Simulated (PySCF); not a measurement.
# BH7OSi2 (SMILES B[SiH2]O[SiH3]): what the fields show

```xyz
11

B     2.2246   -0.1197    0.0344
Si    0.5627   -0.9508    0.6389
O    -0.7586   -0.1635    0.0841
Si   -1.8379    0.8620   -0.5314
H     2.2496    0.8378   -0.6380
H     3.2593   -0.5724    0.3416
H     0.3319   -2.3334    0.1772
H     0.3568   -0.9653    2.1004
H    -2.6113    0.1017   -1.5111
H    -1.1142    1.9678   -1.1635
H    -2.6576    1.3385    0.5812
```

Geometry: GFN2-xTB.

Computed with PBE0/pcSseg-1, SCF density, gas phase, non-relativistic (PySCF 2.14.0).

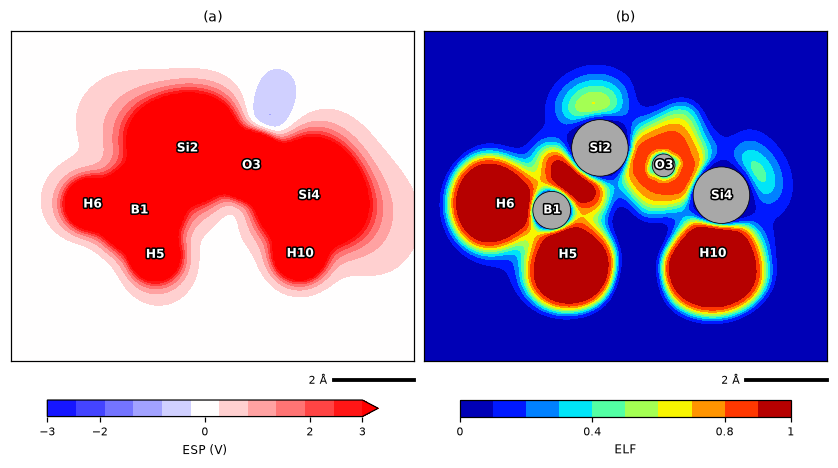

Figure 1. (a) molecular electrostatic potential; (b) electron localisation function on the plane of atoms O3, Si4 and H10. Grey discs cover the atomic cores in the ELF map.

Q: Read the bonding off the picture.

A:
- The plane passes through B, Si, O and H nuclei.
- Si–O (1.61 Å): the ELF peaks at about 0.85 between the atoms, as expected for a polar covalent bond.
- Si–B (1.95 Å): the ELF peaks at about 1 between the atoms; a covalent bond.
- B–H (1.17 Å): the ELF climbs to about 1 towards the hydrogen, as it does in any bond to H (a covalent bond by its length).
- Si–H (1.46 Å): the ELF climbs to about 1 towards the hydrogen.
- The ELF also peaks beside O3, away from the bonds: lone-pair regions.
- In this plane, outside the dense part of the molecule, the potential is most negative (−0.8 V) near O3.

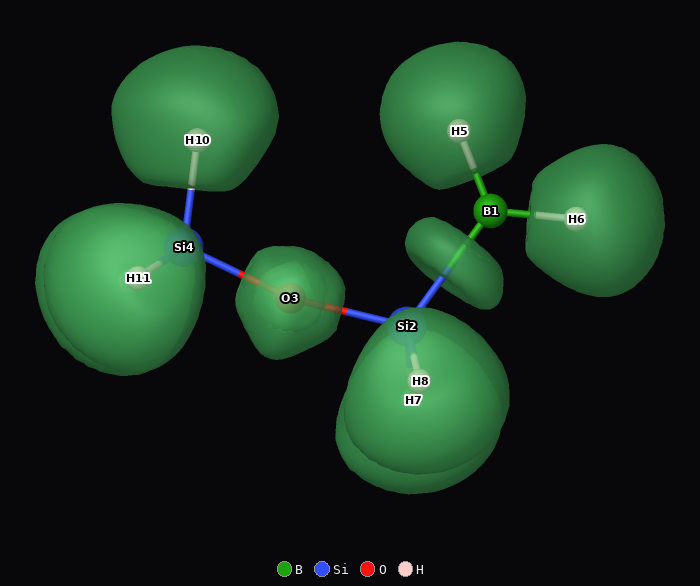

Figure 2. Isosurface of the electron localisation function at 0.8 (green), seen across its widest extent. Only the valence region is drawn (cores and ρ < 0.01 e/Å³ removed).

Q: Describe the localisation domains.

A: The surface consists of one region between bonded B–Si atoms (shared pairs), seven regions around hydrogen nuclei and one region wrapped around O (its lone pairs, merged into a ring or cap).

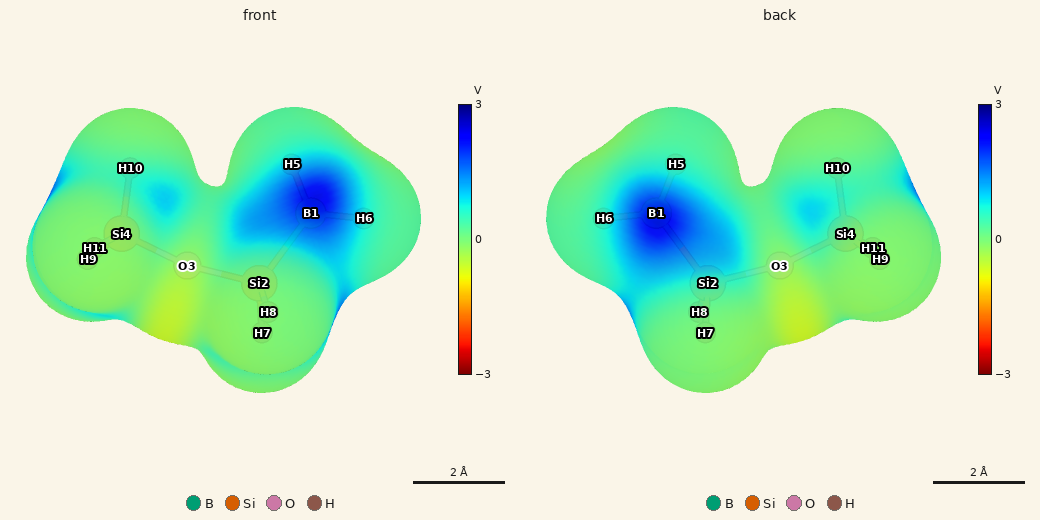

Figure 3. The electrostatic potential painted on the density surface at 0.002 e/bohr³, seen from the front and from behind; red is negative and blue positive.

Q: Which sites attract a positive test charge, and which a negative one?

A: A positive charge is drawn to the negative regions and a negative charge to the positive ones. The most negative region (about −0.6 V) lies over O3, the most positive (about +2.3 V) over B1.

Q: How polar is the molecule by this calculation?

A: Its dipole moment is 0.85 D.

The PBE0/pcSseg-1 NMR shielding run behind this (11 atoms in its input) needed 23 s of wall time on one thread of Arm Neoverse N1, with a peak memory of 0.56 GiB. The host was shared, so the time is rough.
